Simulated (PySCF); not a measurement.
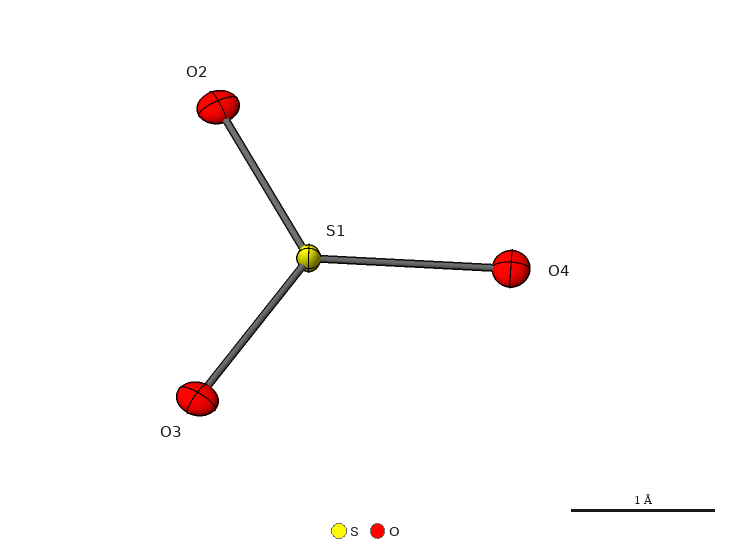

Displacement ellipsoids at the 50 % level, enlarged 3 times, from the internal vibrations of the free molecule (harmonic, no overall translation or rotation; no half-axis is drawn under 0.075 Å). Vibrations computed with RKS-based PBE0, S def2-TZVP, O def2-TZVP; non-relativistic; density fitting (PySCF 2.14.0). Temperature: 298 K.

List U_eq and the three principal root-mean-square amplitudes for each kind of atom.

| atom | U_eq (Å²) | rms amplitudes (Å) |
| --- | --- | --- |
| S1 | 0.00047 | 0.018, 0.018, 0.027 |
| O2, O3, O4 | 0.00074 | 0.018, 0.029, 0.033 |

Run time: the PySCF run behind this (4 atoms in its input) took 9.9 s (wall time) on 4 threads (processor not recorded).
